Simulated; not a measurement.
# Cs3N (model cell, started as anti-ReO3 type): from the cell to its phonons

Wanted: phonon frequencies of Cs3N (model cell, started as anti-ReO3 type) and what follows from them.

Calculated with an electronic-structure code; DFT PBE, scalar-relativistic, plane waves, PAW.

The structure was built from a prototype and need not be the compound's stable phase.

## 1. Set-up

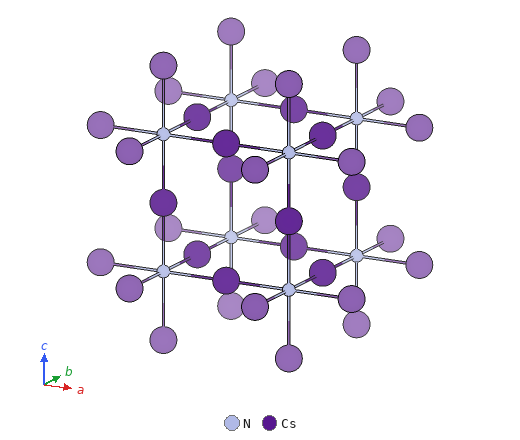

The cell as given, from a free direction (nitrogen light blue, caesium purple). Some periodic images of atoms are drawn too.

## 2. Bringing the structure to rest, k-mesh 8×8×8

The cell and atoms are relaxed, since residual forces and stress would shift the frequencies.

input.yaml

```yaml
crystal:
  lattice:
    - [5.634, 0.0, 0.0]
    - [0.0, 5.634, 0.0]
    - [0.0, 0.0, 5.634]
  atoms:
    - { symbol: "N", position: [0.0, 0.0, 0.0] }
    - { symbol: Cs, position: [0.5, 0.0, 0.0] }
    - { symbol: Cs, position: [0.0, 0.5, 0.0] }
    - { symbol: Cs, position: [0.0, 0.0, 0.5] }
kpoints:
  mp_grid: { grid: [8, 8, 8] }
hamiltonian:
  xc: pbe
scf:
  occupations: { method: gaussian, width: 0.1 }
output:
  forces: true
  stress: true
  eigenvalues: true
  write_density: true
  write_potential: true
  elf: true
  volumetric_format: npy
relax:
  adjacent_minimum: "off"
  f_tol: 0.005
  max_steps: 80
  cell: { stress_tol: 0.05 }
```

Launch:

```console
dft run input.yaml --threads 4 --pin off --max-ram 7168MiB --backend cpu --events-out ev --progress --plain --runs-dir out
```

Numbers of over 12 decimals in the logs are rounded to 6 here.

Log:

```text
Engine: dft, aarch64-unknown-linux-gnu
Pseudopotentials: kind: paw
Pseudopotential: N, paw, valence charge 5, recommended cutoff 420 eV (normal), N.paw
Pseudopotential: Cs, paw, valence charge 9, recommended cutoff 420 eV (normal), Cs.paw
Functional definition: PBE
  parameter kappa = 0.804
  parameter beta = 0.066725
  exchange = pbe_x(kappa = kappa, mu = beta*pi^2/3)
  correlation = pbe_c(beta = beta)
Crystal: 4 atoms, lattice volume = 178.834 Å³
Basis set: ecut = 420 eV, 3431 PW (Γ), exchange–correlation on 80×80×80 points (8 copies of the dense FFT grid, shifted against one another)
Bands: 20, of which v1, the nominal top of the filled ones, is band 16 counted from 1 (15 counted from 0)
Symmetry: 48 space group operations
Space group: Pm-3m (ITA 221), of the structure as read, at distance tolerance 5.6e-5 Å
k-points: 35 of 512
Non-local potential: N, projectors of the file, l = 0: 2, l = 1: 2, l = 2: 1
Non-local potential: Cs, projectors of the file, l = 0: 3, l = 1: 2, l = 2: 2, l = 3: 2
PAW form: soft (Blöchl's): semilocal exchange-correlation on the pseudo side does not see the compensation charge
PAW one-centre angular grid: N, 110 points (default); XC on 64 Gauss nodes
PAW one-centre angular grid: Cs, 194 points (default); XC on 64 Gauss nodes
Initial density: superposition of atomic densities (neutral atoms: chi_scale 0, normalization atom), corrected by the library's trained network
Initial wavefunctions: pseudopotential atomic-orbital guess
Functional: x = pbe(κ = 0.804, μ = 0.219515), c = pbe(β = 0.066725)
SCF iter   1: F=—  HF=-17394.451142 eV  |F-HF|=—  |Δ(HF+E_count)|=         —  Δρ=4.66e-2  dr2=1.13e1  ethr=1.77e-3  ⟨swp⟩=7.5  Hψ=3936  notcnv=0
preconditioner: auto → Kerker (q_TF=auto, 2.048 Å⁻¹)  [metal: Δε(μ)=0.044 eV  Ē_g=8.939 eV  σ=0.100 eV  W_gap=0.24  n_scr=26 (ndim 8)  ℏωp=14.2 eV  f_vac=0.005  D(μ)=2.69/eV (n_scr^D=18)]
SCF iter   2: F=—  HF=-17393.537211 eV  |F-HF|=—  |Δ(HF+E_count)|=   9.14e-1  Δρ=1.14e-2  dr2=2.32e-1  ethr=1.77e-3  ⟨swp⟩=2.4  Hψ=1584  notcnv=0  defer=2
SCF iter   3: F=—  HF=-17393.514585 eV  |F-HF|=—  |Δ(HF+E_count)|=   2.26e-2  Δρ=3.56e-3  dr2=8.36e-2  ethr=7.24e-4  ⟨swp⟩=1.9  Hψ=865  notcnv=0
SCF iter   4: F=—  HF=-17393.505351 eV  |F-HF|=—  |Δ(HF+E_count)|=   9.23e-3  Δρ=5.10e-3  dr2=8.26e-2  ethr=2.61e-4  ⟨swp⟩=1.5  Hψ=723  notcnv=0
SCF iter   5: F=—  HF=-17393.500810 eV  |F-HF|=—  |Δ(HF+E_count)|=   4.54e-3  Δρ=1.77e-3  dr2=2.10e-2  ethr=2.58e-4  ⟨swp⟩=2.0  Hψ=797  notcnv=0
SCF iter   6: F=—  HF=-17393.500075 eV  |F-HF|=—  |Δ(HF+E_count)|=   7.35e-4  Δρ=1.13e-3  dr2=8.25e-3  ethr=6.55e-5  ⟨swp⟩=1.3  Hψ=825  notcnv=0
SCF iter   7: F=—  HF=-17393.499585 eV  |F-HF|=—  |Δ(HF+E_count)|=   4.90e-4  Δρ=1.85e-4  dr2=1.18e-4  ethr=2.58e-5  ⟨swp⟩=1.6  Hψ=731  notcnv=0
SCF iter   8: F=—  HF=-17393.499558 eV  |F-HF|=—  |Δ(HF+E_count)|=   2.74e-5  Δρ=7.54e-5  dr2=4.00e-5  ethr=3.69e-7  ⟨swp⟩=2.0  Hψ=1144  notcnv=0
SCF iter   9: F=—  HF=-17393.499615 eV  |F-HF|=—  |Δ(HF+E_count)|=   5.79e-5  Δρ=2.18e-5  dr2=3.80e-6  ethr=1.25e-7  ⟨swp⟩=1.0  Hψ=700  notcnv=0
SCF iter  10: F=—  HF=-17393.499615 eV  |F-HF|=—  |Δ(HF+E_count)|=   1.38e-7  Δρ=8.14e-6  dr2=4.66e-7  ethr=1.19e-8  ⟨swp⟩=1.0  Hψ=701  notcnv=0
SCF iter  11: F=-17393.499615 eV  HF=-17393.499615 eV  |F-HF|=1.34e-8  |Δ(HF+E_count)|=   1.02e-8  Δρ=1.93e-6  dr2=2.03e-8  ethr=3.13e-10  ⟨swp⟩=8.3  Hψ=4471  notcnv=0
SCF 1 converged in 11 iterations: F = -17393.499615 eV  dr2 = 2.03e-8
  greatest PAW one-centre occupation: 0.928 electrons in one spin orbital (limit 2), on the Cs atom at site 1 (counted from 0), in its partial waves of l = 0
relax step   1: F+E_penalty+E_count = -17393.49961521 eV  Δ(F+E_penalty+E_count) = +0.000e0 eV  max|allowed force component| = 3.525e-30 eV/Å  Δτ_max = 0.0000 Å  P = +3.390 GPa  Ω = 178.834 Å³  (11 SCF iters, dr2 threshold 1.00e-7 eV, accepted)
Crystal: 4 atoms, lattice volume = 206.284 Å³
Basis set: ecut = 420 eV, 3959 PW (Γ), exchange–correlation on 80×80×80 points (8 copies of the dense FFT grid, shifted against one another)
Initial density: handed on by an earlier stage of this run
Initial wavefunctions: those handed on with the density
SCF iter   1: F=—  HF=-17393.918752 eV  |F-HF|=—  |Δ(HF+E_count)|=         —  Δρ=1.60e-2  dr2=1.33e0  ethr=3.10e-3  ⟨swp⟩=6.8  Hψ=3621  notcnv=0
preconditioner: auto → Kerker (q_TF=auto, 2.000 Å⁻¹)  [metal: Δε(μ)=0.012 eV  Ē_g=8.952 eV  σ=0.100 eV  W_gap=0.07  n_scr=26 (ndim 8)  ℏωp=13.2 eV  f_vac=0.000  D(μ)=8.98/eV (n_scr^D=80)]
SCF iter   2: F=—  HF=-17393.863695 eV  |F-HF|=—  |Δ(HF+E_count)|=   5.51e-2  Δρ=5.94e-3  dr2=1.53e-1  ethr=3.10e-3  ⟨swp⟩=1.0  Hψ=980  notcnv=0
SCF iter   3: F=—  HF=-17393.857293 eV  |F-HF|=—  |Δ(HF+E_count)|=   6.40e-3  Δρ=1.00e-3  dr2=3.75e-3  ethr=4.78e-4  ⟨swp⟩=1.0  Hψ=700  notcnv=0
SCF iter   4: F=—  HF=-17393.858345 eV  |F-HF|=—  |Δ(HF+E_count)|=   1.05e-3  Δρ=5.74e-4  dr2=2.16e-3  ethr=1.17e-5  ⟨swp⟩=2.1  Hψ=941  notcnv=0
SCF iter   5: F=—  HF=-17393.858308 eV  |F-HF|=—  |Δ(HF+E_count)|=   3.73e-5  Δρ=1.05e-4  dr2=6.38e-5  ethr=6.76e-6  ⟨swp⟩=1.0  Hψ=700  notcnv=0
SCF iter   6: F=—  HF=-17393.858282 eV  |F-HF|=—  |Δ(HF+E_count)|=   2.61e-5  Δρ=2.32e-5  dr2=2.43e-6  ethr=1.99e-7  ⟨swp⟩=2.1  Hψ=824  notcnv=0
SCF iter   7: F=-17393.858282 eV  HF=-17393.858282 eV  |F-HF|=8.49e-8  |Δ(HF+E_count)|=   6.95e-7  Δρ=4.91e-6  dr2=1.25e-7  ethr=1.25e-9  ⟨swp⟩=11.8  Hψ=5774  notcnv=0
SCF 2 converged in 7 iterations: F = -17393.858282 eV  dr2 = 1.25e-7
  greatest PAW one-centre occupation: 0.928 electrons in one spin orbital (limit 2), on the Cs atom at site 3 (counted from 0), in its partial waves of l = 0
relax step   2: F+E_penalty+E_count = -17393.85828246 eV  Δ(F+E_penalty+E_count) = -3.587e-1 eV  max|allowed force component| = 8.793e-31 eV/Å  Δτ_max = 0.0000 Å  P = +1.117 GPa  Ω = 206.284 Å³  energy of the carried Pulay correction = -7.688e-3 eV  (7 SCF iters, dr2 threshold 4.00e-7 eV, accepted)
Crystal: 4 atoms, lattice volume = 223.065 Å³
Basis set: ecut = 420 eV, 4385 PW (Γ), exchange–correlation on 80×80×80 points (8 copies of the dense FFT grid, shifted against one another)
iter 1 solved again at ethr=9.45e-4 eV; its pass at ethr=3.10e-3 eV (dr2=3.02e-1 eV) is discarded
SCF iter   1: F=—  HF=-17393.937729 eV  |F-HF|=—  |Δ(HF+E_count)|=         —  Δρ=7.18e-3  dr2=3.03e-1  ethr=9.45e-4  ⟨swp⟩=1.1  Hψ=4241  notcnv=0
preconditioner: auto → Kerker (q_TF=auto, 1.974 Å⁻¹)  [metal: Δε(μ)=0.009 eV  Ē_g=8.870 eV  σ=0.100 eV  W_gap=0.05  n_scr=26 (ndim 8)  ℏωp=12.7 eV  f_vac=0.000  D(μ)=9.21/eV (n_scr^D=80)]
SCF iter   2: F=—  HF=-17393.924560 eV  |F-HF|=—  |Δ(HF+E_count)|=   1.32e-2  Δρ=2.56e-3  dr2=3.53e-2  ethr=9.45e-4  ⟨swp⟩=1.0  Hψ=700  notcnv=0
SCF iter   3: F=—  HF=-17393.923275 eV  |F-HF|=—  |Δ(HF+E_count)|=   1.28e-3  Δρ=3.07e-4  dr2=4.02e-4  ethr=1.10e-4  ⟨swp⟩=1.0  Hψ=700  notcnv=0
SCF iter   4: F=—  HF=-17393.923581 eV  |F-HF|=—  |Δ(HF+E_count)|=   3.06e-4  Δρ=2.05e-4  dr2=2.37e-4  ethr=1.26e-6  ⟨swp⟩=2.0  Hψ=1263  notcnv=0
SCF iter   5: F=—  HF=-17393.923429 eV  |F-HF|=—  |Δ(HF+E_count)|=   1.52e-4  Δρ=8.73e-5  dr2=6.10e-5  ethr=7.41e-7  ⟨swp⟩=1.0  Hψ=700  notcnv=0
SCF iter   6: F=—  HF=-17393.923435 eV  |F-HF|=—  |Δ(HF+E_count)|=   5.68e-6  Δρ=1.75e-5  dr2=3.89e-6  ethr=1.91e-7  ⟨swp⟩=1.5  Hψ=725  notcnv=0
SCF iter   7: F=—  HF=-17393.923435 eV  |F-HF|=—  |Δ(HF+E_count)|=   2.43e-7  Δρ=5.46e-6  dr2=4.27e-7  ethr=1.22e-8  ⟨swp⟩=1.5  Hψ=724  notcnv=0
SCF iter   8: F=-17393.923435 eV  HF=-17393.923435 eV  |F-HF|=2.14e-8  |Δ(HF+E_count)|=  2.26e-10  Δρ=2.72e-6  dr2=4.47e-8  ethr=1.25e-9  ⟨swp⟩=10.2  Hψ=5066  notcnv=0
SCF 3 converged in 8 iterations: F = -17393.923435 eV  dr2 = 4.47e-8
relax step   3: F+E_penalty+E_count = -17393.92343497 eV  Δ(F+E_penalty+E_count) = -6.515e-2 eV  max|allowed force component| = 4.980e-30 eV/Å  Δτ_max = 0.0000 Å  P = +0.252 GPa  Ω = 223.065 Å³  energy of the carried Pulay correction = -1.187e-2 eV  (8 SCF iters, dr2 threshold 4.00e-7 eV, accepted)
[...]
relax step   4: F+E_penalty+E_count = -17393.92641687 eV  Δ(F+E_penalty+E_count) = -2.982e-3 eV  max|allowed force component| = 1.619e-30 eV/Å  Δτ_max = 0.0000 Å  P = -0.028 GPa  Ω = 229.712 Å³  energy of the carried Pulay correction = -1.344e-2 eV  (7 SCF iters, dr2 threshold 1.58e-7 eV, accepted)
[...]
relax step   5: F+E_penalty+E_count = -17393.97359320 eV  Δ(F+E_penalty+E_count) = -4.718e-2 eV  max|allowed force component| = 9.532e-31 eV/Å  Δτ_max = 0.0000 Å  P = +0.218 GPa  Ω = 229.712 Å³  stress off target by 2.18e-1 GPa  SCF on the basis re-selected at this cell (its energy is not comparable with the rows above)  (8 SCF iters)
[...]
relax step   6: F+E_penalty+E_count = -17393.97659383 eV  Δ(F+E_penalty+E_count) = -3.001e-3 eV  max|allowed force component| = 1.669e-30 eV/Å  Δτ_max = 0.0000 Å  P = +0.049 GPa  Ω = 235.095 Å³  energy of the carried Pulay correction = -1.439e-3 eV  (6 SCF iters, dr2 threshold 1.19e-7 eV, accepted)
[...]
relax step   7: F+E_penalty+E_count = -17393.97636859 eV  Δ(F+E_penalty+E_count) = +2.252e-4 eV  max|allowed force component| = 2.145e-30 eV/Å  Δτ_max = 0.0000 Å  P = +0.002 GPa  Ω = 236.701 Å³  energy of the carried Pulay correction = -1.919e-3 eV  (9 SCF iters, accepted)
iter 1 solved again at ethr=2.08e-6 eV; its pass at ethr=3.10e-3 eV (dr2=6.65e-4 eV) is discarded
SCF iter   1: F=—  HF=-17393.978317 eV  |F-HF|=—  |Δ(HF+E_count)|=         —  Δρ=5.77e-5  dr2=4.89e-6  ethr=2.08e-6  ⟨swp⟩=3.0  Hψ=5459  notcnv=0
preconditioner: auto → Kerker (q_TF=auto, 1.955 Å⁻¹)  [metal: Δε(μ)=0.008 eV  Ē_g=8.852 eV  σ=0.100 eV  W_gap=0.04  n_scr=26 (ndim 8)  ℏωp=12.3 eV  f_vac=0.000  D(μ)=8.82/eV (n_scr^D=80)]
SCF iter   2: F=—  HF=-17393.978360 eV  |F-HF|=—  |Δ(HF+E_count)|=   4.29e-5  Δρ=2.54e-5  dr2=3.94e-7  ethr=1.53e-8  ⟨swp⟩=2.2  Hψ=1138  notcnv=0
SCF iter   3: F=—  HF=-17393.978330 eV  |F-HF|=—  |Δ(HF+E_count)|=   2.98e-5  Δρ=4.37e-6  dr2=6.25e-9  ethr=1.23e-9  ⟨swp⟩=2.0  Hψ=1168  notcnv=0
SCF iter   4: F=—  HF=-17393.978330 eV  |F-HF|=—  |Δ(HF+E_count)|=   6.62e-8  Δρ=5.99e-7  dr2=4.61e-10  ethr=1.95e-11  ⟨swp⟩=2.0  Hψ=1180  notcnv=0
iter 5 did not close the SCF: its close was put off for the readings that it lacked (scf_convergence_deferred on its scf_iter line)
SCF iter   5: F=-17393.978330 eV  HF=-17393.978330 eV  |F-HF|=3.64e-12  |Δ(HF+E_count)|=  7.17e-10  Δρ=5.86e-8  dr2=1.34e-11  ethr=1.44e-12  ⟨swp⟩=2.0  Hψ=1153  notcnv=0
SCF iter   6: F=-17393.978330 eV  HF=-17393.978330 eV  |F-HF|=3.64e-12  |Δ(HF+E_count)|=  1.09e-11  Δρ=2.02e-8  dr2=5.97e-12  ethr=1.00e-12  ⟨swp⟩=5.2  Hψ=3352  notcnv=0
SCF 8 converged in 6 iterations: F = -17393.978330 eV  dr2 = 5.97e-12
relax step   8: F+E_penalty+E_count = -17393.97832977 eV  Δ(F+E_penalty+E_count) = -1.961e-3 eV  max|allowed force component| = 2.587e-30 eV/Å  Δτ_max = 0.0000 Å  P = +0.004 GPa  Ω = 236.701 Å³  stress off target by 3.51e-3 GPa  SCF on the basis re-selected at this cell (its energy is not comparable with the rows above)  (6 SCF iters)
basis re-selected at this cell: Δ(F+E_penalty+E_count) = -1.961e-3 eV, ΔP = +0.001 GPa vs the last step (what re-selecting the basis moved, of the pressure what is left beyond the Pulay correction that the steps carried, after the strain that the cell walked since its last selection, with what the two solves' SCF thresholds leave and, on support functions, any second-order correction that the steps lacked; it is no m [...]
SCF converged after 6 iterations
Free energy (F): -17393.978330 eV
Harris-Foulkes:  -17393.978330 eV  (|F-HF|=3.64e-12)
Internal energy: -17393.934240 eV  (E = F + TS)
E sigma→0 (E₀):  -17393.956285 eV
Entropy (-TS):   -0.044090 eV (-11.022 meV/atom)
Fermi energy:    3.950821 eV
--- Per-component energies (eV) ---
  E_band       = -211.325495
  E_kinetic    = 550.815619
  E_local      = -1493.545948  (includes V_loc(G=0)·N_el)
  E_nonlocal   = 137.092010
  E_hartree    = 563.569141
  E_xc         = -580.980172
  E_vxc        = -452.997296  (∫ρ·V_xc dr)
  E_paw        = -15326.188769  (= ΣΔE_a)
  E_vpaw       = -79.828317  (= ΣTr[D̂ρ^β])
  E_aug_tail   = 0.000080  (compensation charges beyond the density's cutoff)
  E_ewald      = -1244.696202
  E_smearing   = -0.044090  (= −TS)
  E_closure    = -0.000000  (closes the sum)
  Σ components = -17393.978330   (vs F -17393.978330, Δ=0.00e0)
--- Forces (eV/Å), atoms counted from 1 ---
  atom   1  N     -0.00000000     0.00000000     0.00000000
  atom   2  Cs    -0.00000000     0.00000000     0.00000000
  atom   3  Cs     0.00000000    -0.00000000     0.00000000
  atom   4  Cs     0.00000000     0.00000000    -0.00000000
  max |Σ_I F_I| component: 3.32e-30 eV/Å
--- Stress (GPa, compression-positive) ---
        0.003508       0.000000       0.000000
        0.000000       0.003508       0.000000
        0.000000       0.000000       0.003508
  P = ⅓ Tr σ = 0.0035 GPa (0.035 kbar)
--- Band table (eV; the first three rows and the last of 35) ---
  k-point 0: bands = [... 12 lower, -5.3717, 2.7725, 4.1333, 4.1333, 4.1333, 4.9996, 4.9996, 5.9445]
  k-point 1: bands = [... 12 lower, -5.3334, 2.8580, 3.9851, 4.1140, 4.1140, 4.9681, 5.1058, 5.9855]
  k-point 2: bands = [... 12 lower, -5.2310, 3.0914, 3.6735, 4.0723, 4.0723, 4.8152, 5.4058, 6.0719]
  k-point 34: bands = [... 12 lower, -4.8616, 2.8686, 2.8686, 2.8686, 3.9872, 6.2149, 6.2149, 6.2149]
--- Relaxed structure (6 steps of the walk, 6 accepted, 2 SCFs on fresh bases) ---
  F+E_penalty+E_count = -17393.97832977 eV   max|allowed force component| = 2.587e-30 eV/Å   (the final SCF, on the basis selected at the relaxed cell)
  cell:  # Å, volume = 236.7006 Å³
    - [6.185856, 0, 0]
    - [0, 6.185856, 0]
    - [0, 0, 6.185856]
  atoms:
    - { symbol: N, position: [0, 0, 0] }
    - { symbol: Cs, position: [0.5, 0, 0] }
    - { symbol: Cs, position: [0, 0.5, 0] }
    - { symbol: Cs, position: [0, 0, 0.5] }
```

Wall time 44 s (4 threads of Arm Neoverse N1, shared host); peak memory 0.61 GiB.

Relaxation path:

```csv
step,energy less that of the first step (eV),largest force component (eV/Å),pressure (GPa),volume (Å³)
1,0.0000,0.0000,3.39,178.83
2,-0.3587,0.0000,1.12,206.28
3,-0.4238,0.0000,0.25,223.07
4,-0.4268,0.0000,-0.03,229.71
5*,-0.4740,0.0000,0.22,229.71
6,-0.4770,0.0000,0.05,235.10
7,-0.4768,0.0000,0.00,236.70
8*,-0.4787,0.0000,0.00,236.70
```

Relaxation steps marked * repeat the geometry before them on a plane-wave basis chosen anew for their cell, so energy and pressure can jump there.

Forces are held to the 48 operations that the run works with; a distortion that breaks them can't arise in this run.

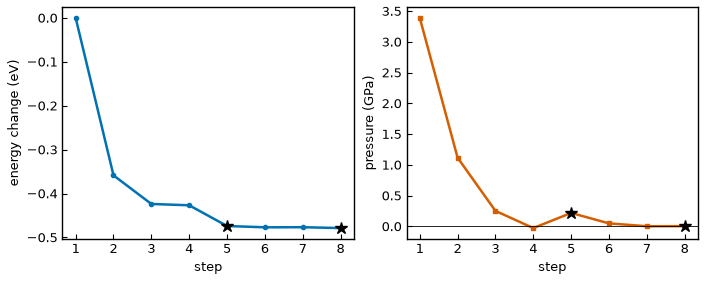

Energy and pressure along the relaxation. Stars mark steps on a basis chosen anew.

```csv
"conventional cell, symmetrised",before,after,change
a (Å),5.634,6.186,+9.8 %
b (Å),5.634,6.186,+9.8 %
c (Å),5.634,6.186,+9.8 %
volume (Å³/atom),44.71,59.18,+32.4 %
```

Final coordinates:

```cif
data_structure
_symmetry_space_group_name_H-M 'P 1'
_symmetry_Int_Tables_number 1
_cell_length_a 6.1859
_cell_length_b 6.1859
_cell_length_c 6.1859
_cell_angle_alpha 90.000
_cell_angle_beta 90.000
_cell_angle_gamma 90.000
_cell_volume 236.70
loop_
_atom_site_label
_atom_site_type_symbol
_atom_site_fract_x
_atom_site_fract_y
_atom_site_fract_z
_atom_site_occupancy
N1 N 0.00000 0.00000 0.00000 1
Cs2 Cs 0.50000 0.00000 0.00000 1
Cs3 Cs 0.00000 0.50000 0.00000 1
Cs4 Cs 0.00000 0.00000 0.50000 1
```

Numbers from this step:

| Quantity | Value |
| --- | --- |
| pressure | 0.003508 GPa |
| volume per atom | 59.18 Å³ |
| gap on the k-mesh | 0 eV |

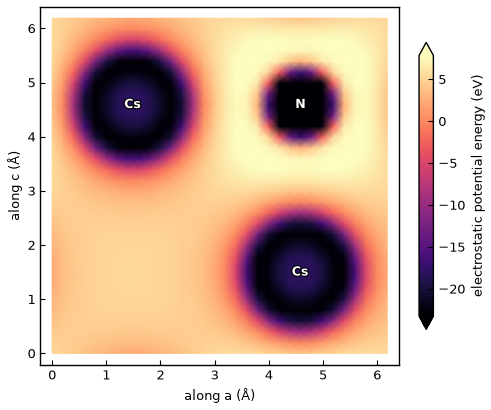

Electrostatic potential energy in the ac plane at fractional y = 0.000, with atoms of N and Cs within 0.2 Å of it. With pseudopotentials it is smooth inside the atoms' cores, unlike the true potential. The map starts off the cell's origin, so that atoms lie inside it.

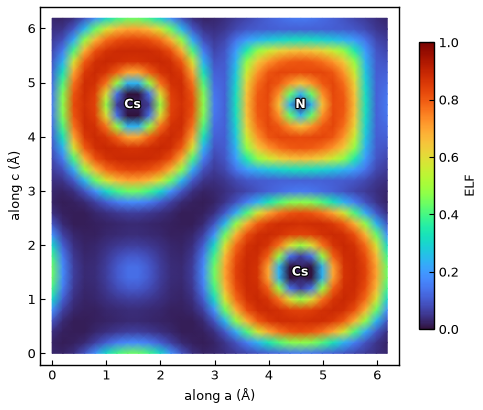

ELF in the ac plane at fractional y = 0.000, with atoms of N and Cs within 0.2 Å of it. It is the smooth field of the valence electrons, not physical close to the nuclei. The map starts off the cell's origin, so that atoms lie inside it.

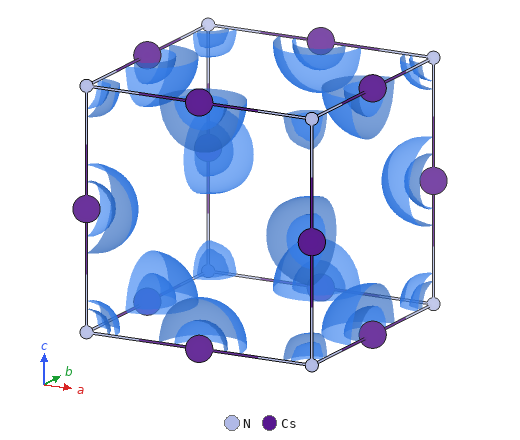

Surface of ELF = 0.81.

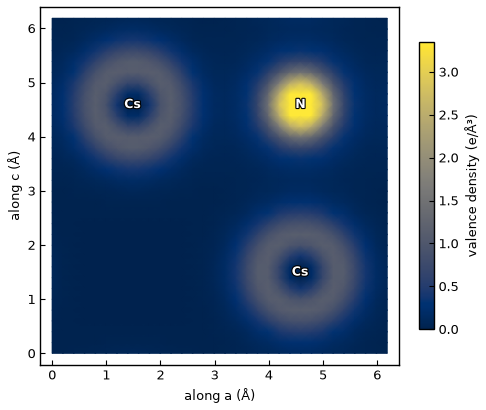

Valence density in the ac plane at fractional y = 0.000, with atoms of N and Cs within 0.2 Å of it. It is the smooth field of the valence electrons, not physical close to the nuclei. The map starts off the cell's origin, so that atoms lie inside it.

In this step the volume went from 44.71 to 59.18 Å³/atom.

## 3. Relaxation, k-mesh 6×6×6

The relaxation is repeated from its end, on the mesh and smearing that suit the cell and gap now reached.

Changes to input.yaml since step 2:

```diff
@@ -2,5 +2,5 @@
   lattice:
-    - [5.634, 0.0, 0.0]
-    - [0.0, 5.634, 0.0]
-    - [0.0, 0.0, 5.634]
+    - [6.1858559433, 0.0, 0.0]
+    - [0.0, 6.1858559433, 0.0]
+    - [0.0, 0.0, 6.1858559433]
   atoms:
@@ -11,3 +11,3 @@
 kpoints:
-  mp_grid: { grid: [8, 8, 8] }
+  mp_grid: { grid: [6, 6, 6] }
 hamiltonian:
```

Log:

```text
[...]
Crystal: 4 atoms, lattice volume = 236.701 Å³
Basis set: ecut = 420 eV, 4625 PW (Γ), exchange–correlation on 90×90×90 points (8 copies of the dense FFT grid, shifted against one another)
Bands: 20, of which v1, the nominal top of the filled ones, is band 16 counted from 1 (15 counted from 0)
Symmetry: 48 space group operations
[...]
k-points: 20 of 216
[...]
--- Relaxed structure (1 steps of the walk, 1 accepted, 1 SCFs on fresh bases) ---
[...]
cell:  # Å, volume = 236.7006 Å³
    - [6.1858559433, 0.0, 0.0]
    - [0.0, 6.1858559433, 0.0]
    - [0.0, 0.0, 6.1858559433]
  atoms:
    - { symbol: N, position: [0.0, 0.0, 0.0] }
    - { symbol: Cs, position: [0.5, 0.0, 0.0] }
    - { symbol: Cs, position: [0.0, 0.5, 0.0] }
    - { symbol: Cs, position: [0.0, 0.0, 0.5] }
[key lines of the parts left out:]
SCF converged after 7 iterations
Free energy (F): -17393.985524 eV
Fermi energy:    3.964531 eV
P = ⅓ Tr σ = -0.0235 GPa (-0.235 kbar)
```

The job ended after 9.1 s (4 threads; peak memory 0.57 GiB).

Little changed from the start: no atom moved by 0.005 Å and no cell edge by 0.1 %.

This step gave:

```
pressure : -0.02350 GPa
```

In this step the volume went from 59.18 to 59.18 Å³/atom.

(Continued in part 2 of 2.)

[Logs are printed without paths, hosts, clocks, repeated set-up lines and the standing remarks that a program may print on its own settings, such as how far it seeks lower states.]

[Hosts, paths, dates, database ids (printed as entryN), source tags and the programs' standing remarks are cut or masked in the printed files.]
